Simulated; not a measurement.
**Two runs on SrO₃**

System: SrO₃ (Fm-3m, 4 atoms in the cell).
Method of the first run: DFT PBE, scalar-relativistic, plane waves, PAW, spin-polarised.

The structure was made by swapping elements on the sites of another compound; it need not be a known phase. Text and figures count atoms from 1; the logs count them from 0 in places.

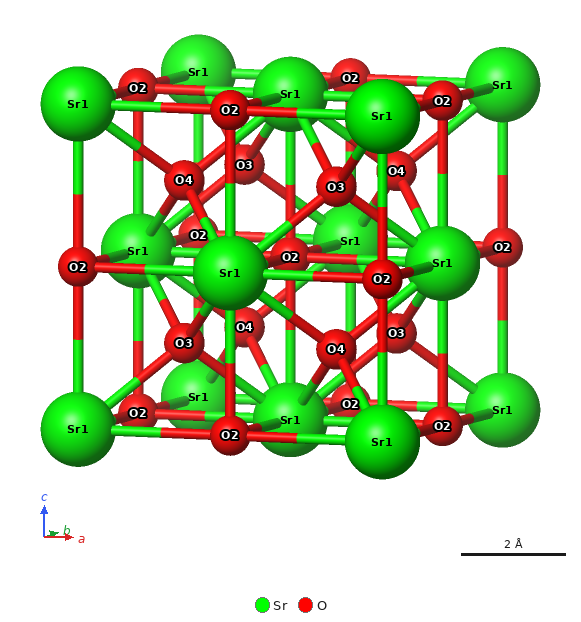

Figure 1. The structure as given in the input (ball-and-stick view of the cell 4 times as large as that of the calculation, set on its symmetry axes, seen at an oblique angle; atoms are numbered from 1 in the order of the input).

The input, the first run:
```yaml
crystal:
  lattice:
    - [0.0, 3.1597128803, 3.1597128803]
    - [3.1597128803, 0.0, 3.1597128803]
    - [3.1597128803, 3.1597128803, 0.0]
  atoms:
    - { symbol: Sr, position: [0.0, 0.0, 0.0] }
    - { symbol: O, position: [0.5, 0.5, 0.5], spin: 1.0 }
    - { symbol: O, position: [0.25, 0.25, 0.25], spin: 1.0 }
    - { symbol: O, position: [0.75, 0.75, 0.75], spin: 1.0 }
basis:
  ecutwfc: 420
kpoints:
  mp_grid: { grid: [6, 6, 6] }
hamiltonian:
  xc: pbe
scf:
  occupations: { method: gaussian, width: 0.1 }
  lower_state_search: "off"
output:
  forces: true
  stress: true
  eigenvalues: true
  populations: true
magnetization:
  spin_polarized: true
```

Command:
```bash
dft run input.yaml --threads 1 --pin off --max-ram 2560MiB --backend cpu --events-out ev --progress --plain --runs-dir out
```

Hardware: 1 thread of Arm Neoverse V2, 112 GiB of memory available, shared host.

Output, shortened to warnings, some set-up lines, iterations and results (the first run):
```
Basis set: ecut = 420 eV, 1243 PW (Γ), exchange–correlation on 60×60×60 points (8 copies of the dense FFT grid, shifted against one another)
Symmetry: 48 space group operations
k-points: 16 of 216
Initial density: superposition of atomic densities (chi_scale 0.1, normalization cell, long waves kept (reshape's long-wave potential 0.00 eV rms))
[...]
SCF iter   1: F=—  HF=-5243.412565 eV  |F-HF|=—  |Δ(HF+E_count)|=         —  Δρ=1.09e-1 (↑6.20e-2 ↓1.09e-1)  dr2=2.49e1  dr2_m=7.76e-1  M=2.152 μB ∫|m|=2.292 μB  β_m=0.30  …
SCF iter   2: F=—  HF=-5242.731659 eV  |F-HF|=—  |Δ(HF+E_count)|=   6.81e-1  Δρ=1.09e-1 (↑4.59e-2 ↓1.09e-1)  dr2=1.43e1  dr2_m=1.16e0  M=4.000 μB ∫|m|=4.021 μB  β_m=0.30  …
SCF iter   3: F=—  HF=-5241.390262 eV  |F-HF|=—  |Δ(HF+E_count)|=    1.34e0  Δρ=4.00e-2 (↑3.03e-2 ↓4.00e-2)  dr2=1.59e0  dr2_m=4.99e-1  M=4.000 μB ∫|m|=4.022 μB  β_m=1.00  …
SCF iter   4: F=—  HF=-5241.278700 eV  |F-HF|=—  |Δ(HF+E_count)|=   1.12e-1  Δρ=6.13e-2 (↑1.48e-2 ↓6.13e-2)  dr2=4.14e0  dr2_m=4.64e-1  M=4.000 μB ∫|m|=4.062 μB  β_m=0.30  …
SCF iter   5: F=—  HF=-5241.092066 eV  |F-HF|=—  |Δ(HF+E_count)|=   1.87e-1  Δρ=4.47e-2 (↑1.16e-2 ↓4.47e-2)  dr2=2.12e0  dr2_m=2.03e-1  M=4.000 μB ∫|m|=4.071 μB  β_m=0.30  …
[... 11 lines ...]
SCF iter  17: F=—  HF=-5240.960881 eV  |F-HF|=—  |Δ(HF+E_count)|=   1.25e-4  Δρ=4.67e-4 (↑1.69e-4 ↓4.67e-4)  dr2=1.06e-4  dr2_m=5.63e-5  M=4.000 μB ∫|m|=4.087 μB  β_m=0.40  …
SCF iter  18: F=—  HF=-5240.960899 eV  |F-HF|=—  |Δ(HF+E_count)|=   1.85e-5  Δρ=4.17e-5 (↑4.17e-5 ↓2.90e-5)  dr2=1.87e-6  dr2_m=4.41e-7  M=4.000 μB ∫|m|=4.088 μB  β_m=0.70  …
SCF iter  19: F=—  HF=-5240.960900 eV  |F-HF|=—  |Δ(HF+E_count)|=   4.37e-7  Δρ=9.62e-6 (↑9.62e-6 ↓7.88e-6)  dr2=2.10e-7  dr2_m=1.99e-8  M=4.000 μB ∫|m|=4.088 μB  β_m=0.85  …
SCF iter  20: F=-5240.960900 eV  HF=-5240.960900 eV  |F-HF|=2.01e-8  |Δ(HF+E_count)|=   5.02e-8  Δρ=8.23e-6 (↑2.20e-6 ↓8.23e-6)  dr2=4.30e-8  dr2_m=1.20e-8  M=4.000 μB …
SCF 1 converged in 20 iterations: F = -5240.960900 eV  dr2 = 4.30e-8
SCF converged after 20 iterations
Magnetization: 4.0000 μB (16.0000 up, 12.0000 down)
Absolute magnetization: 4.0871 μB (∫|ρ↑−ρ↓|, with the PAW one-centre terms)
Spin contamination: 0.0259 ħ² per cell (⟨S²⟩ above its minimum at these occupations)
Per-site moments (μB) at R_I (Å): [(-0.0019156090193029024, 1.128761544489438), (1.5818152465348552, 1.128761544489438), (1.2057813131863668, 1.128761544489438), (1.205781313186367, 1.128761544489438)]
Free energy (F): -5240.960900 eV
Harris-Foulkes:  -5240.960900 eV  (|F-HF|=2.01e-8)
Internal energy: -5240.950195 eV  (E = F + TS)
E sigma→0 (E₀):  -5240.955547 eV
Entropy (-TS):   -0.010705 eV (-2.676 meV/atom)
Fermi energy:    4.046147 eV
--- Per-component energies (eV) ---
  E_band       = -160.228378
  E_kinetic    = 747.999942
  E_local      = -1539.931504  (includes V_loc(G=0)·N_el)
  E_nonlocal   = 349.414723
  E_hartree    = 430.735086
  E_xc         = -387.807836
  E_vxc        = -434.944945  (∫ρ·V_xc dr)
  E_paw        = -3165.634741  (= ΣΔE_a)
  E_vpaw       = -144.243854  (= ΣTr[D̂ρ^β])
  E_aug_tail   = 0.006779  (compensation charges beyond the density's cutoff)
  E_ewald      = -1675.732643
  E_smearing   = -0.010705  (= −TS)
  E_closure    = 0.000000  (closes the sum)
  Σ components = -5240.960900   (vs F -5240.960900, Δ=0.00e0)
--- Forces (eV/Å), atoms counted from 1 ---
  atom   1  Sr    -0.00000000    -0.00000000    -0.00000000
  atom   2  O      0.00000000     0.00000000     0.00000000
  atom   3  O      0.00000000    -0.00000000     0.00000000
  atom   4  O      0.00000000     0.00000000    -0.00000000
  max |Σ_I F_I| component: 2.31e-18 eV/Å
--- Stress (GPa, compression-positive) ---
       -8.038885       0.000000       0.000000
       -0.000000      -8.038885      -0.000000
        0.000000      -0.000000      -8.038885
  P = ⅓ Tr σ = -8.0389 GPa (-80.389 kbar)
--- Löwdin populations: 4 sites ---
  site symbol       q [e]    m [muB]
     0     Sr      8.3052    -0.0296
     1      O      6.3163     1.6071
     2      O      6.6036     1.2364
     3      O      6.6036     1.2364
  spilling = 0.006115 (of n_electrons = 28.000000)
```

For the second run the input was changed thus:
```diff
-    - { symbol: O, position: [0.5, 0.5, 0.5], spin: 1.0 }
-    - { symbol: O, position: [0.25, 0.25, 0.25], spin: 1.0 }
-    - { symbol: O, position: [0.75, 0.75, 0.75], spin: 1.0 }
+    - { symbol: O, position: [0.5, 0.5, 0.5] }
+    - { symbol: O, position: [0.25, 0.25, 0.25] }
+    - { symbol: O, position: [0.75, 0.75, 0.75] }
-  populations: true
-magnetization:
-  spin_polarized: true
```

Predict how the results change.

With the same functional and potentials, the second run lies 340.5 meV per atom higher. The pressure goes from −8.04 to −10.69 GPa. The SCF takes 6 iterations against 20. The two runs start from different initial densities, which also moves the count.

Output, shortened to warnings, some set-up lines, iterations and results (the second run):
```
Basis set: ecut = 420 eV, 1243 PW (Γ), exchange–correlation on 60×60×60 points (8 copies of the dense FFT grid, shifted against one another)
Symmetry: 48 space group operations
k-points: 16 of 216
Initial density: superposition of atomic densities (neutral atoms: chi_scale 0, normalization atom), corrected by the library's trained network
[...]
SCF iter   1: F=—  HF=-5239.600199 eV  |F-HF|=—  |Δ(HF+E_count)|=         —  Δρ=9.70e-3  dr2=8.55e-2  ethr=1.77e-3  ⟨swp⟩=8.2  Hψ=1666  notcnv=0
SCF iter   2: F=—  HF=-5239.599476 eV  |F-HF|=—  |Δ(HF+E_count)|=   7.22e-4  Δρ=4.80e-3  dr2=2.20e-2  ethr=3.05e-4  ⟨swp⟩=1.0  Hψ=416  notcnv=0
SCF iter   3: F=—  HF=-5239.598811 eV  |F-HF|=—  |Δ(HF+E_count)|=   6.65e-4  Δρ=4.31e-4  dr2=2.20e-4  ethr=7.84e-5  ⟨swp⟩=1.0  Hψ=288  notcnv=0
SCF iter   4: F=—  HF=-5239.598828 eV  |F-HF|=—  |Δ(HF+E_count)|=   1.65e-5  Δρ=2.58e-4  dr2=4.90e-5  ethr=7.86e-7  ⟨swp⟩=2.7  Hψ=486  notcnv=0
SCF iter   5: F=—  HF=-5239.598928 eV  |F-HF|=—  |Δ(HF+E_count)|=   1.00e-4  Δρ=5.00e-5  dr2=9.07e-7  ethr=1.75e-7  ⟨swp⟩=2.3  Hψ=499  notcnv=0
SCF iter   6: F=-5239.598929 eV  HF=-5239.598929 eV  |F-HF|=1.14e-9  |Δ(HF+E_count)|=   7.70e-7  Δρ=1.15e-5  dr2=7.25e-8  ethr=3.57e-10  ⟨swp⟩=7.6  Hψ=1551  notcnv=0
SCF 1 converged in 6 iterations: F = -5239.598929 eV  dr2 = 7.25e-8
SCF converged after 6 iterations
Free energy (F): -5239.598929 eV
Harris-Foulkes:  -5239.598929 eV  (|F-HF|=1.14e-9)
Internal energy: -5239.540194 eV  (E = F + TS)
E sigma→0 (E₀):  -5239.569561 eV
Entropy (-TS):   -0.058735 eV (-14.684 meV/atom)
Fermi energy:    3.523635 eV
--- Per-component energies (eV) ---
  E_band       = -159.688489
  E_kinetic    = 746.363863
  E_local      = -1536.422179  (includes V_loc(G=0)·N_el)
  E_nonlocal   = 347.985884
  E_hartree    = 428.820147
  E_xc         = -386.853040
  E_vxc        = -433.659485  (∫ρ·V_xc dr)
  E_paw        = -3163.708928  (= ΣΔE_a)
  E_vpaw       = -141.611010  (= ΣTr[D̂ρ^β])
  E_aug_tail   = 0.006703  (compensation charges beyond the density's cutoff)
  E_ewald      = -1675.732643
  E_smearing   = -0.058735  (= −TS)
  E_closure    = 0.000000  (closes the sum)
  Σ components = -5239.598929   (vs F -5239.598929, Δ=0.00e0)
--- Forces (eV/Å), atoms counted from 1 ---
  atom   1  Sr    -0.00000000     0.00000000     0.00000000
  atom   2  O      0.00000000     0.00000000     0.00000000
  atom   3  O      0.00000000    -0.00000000    -0.00000000
  atom   4  O      0.00000000     0.00000000     0.00000000
  max |Σ_I F_I| component: 7.52e-18 eV/Å
--- Stress (GPa, compression-positive) ---
      -10.694698      -0.000000       0.000000
       -0.000000     -10.694698       0.000000
        0.000000       0.000000     -10.694698
  P = ⅓ Tr σ = -10.6947 GPa (-106.947 kbar)
```

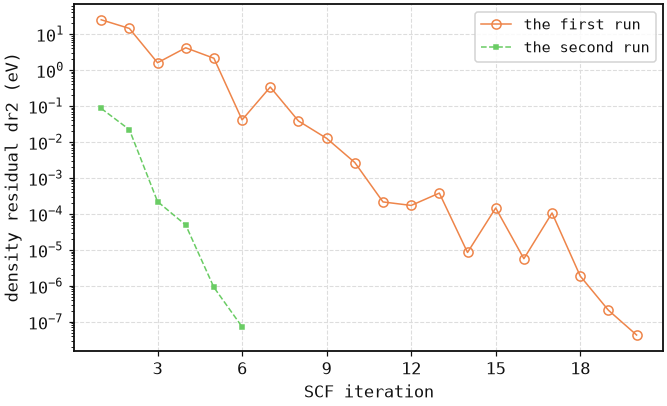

Figure 2. Convergence of the two runs: density residual dr2 against the SCF iteration. The first run takes 20 iterations in all, and the second run takes 6.

The two runs side by side:

| quantity | the first run | the second run |
| --- | --- | --- |
| outcome | converged | converged |
| free energy per atom (eV) | −1310.2402 | −1309.8997 |
| energy per atom, smearing taken to zero (eV) | −1310.2389 | −1309.8924 |
| gap on the mesh (eV) | 0.00 | 0.00 |
| net moment of the cell (μB) | 4.00 | – |
| absolute moment of the cell (μB) | 4.09 | – |
| pressure (GPa) | −8.04 | −10.69 |
| largest force (eV/Å) | 0.000 | 0.000 |
| SCF iterations | 20 | 6 |
| irreducible k-points | 16 | 16 |
| plane waves at Γ | 1243 | 1243 |
| wall time (shared host) | 4.7 s | 1.2 s |

For the first run: The cell is under a tension of 8.0 GPa at this level, so it is not at its equilibrium volume. For the second run: The cell is under a tension of 10.7 GPa at this level, so it is not at its equilibrium volume.
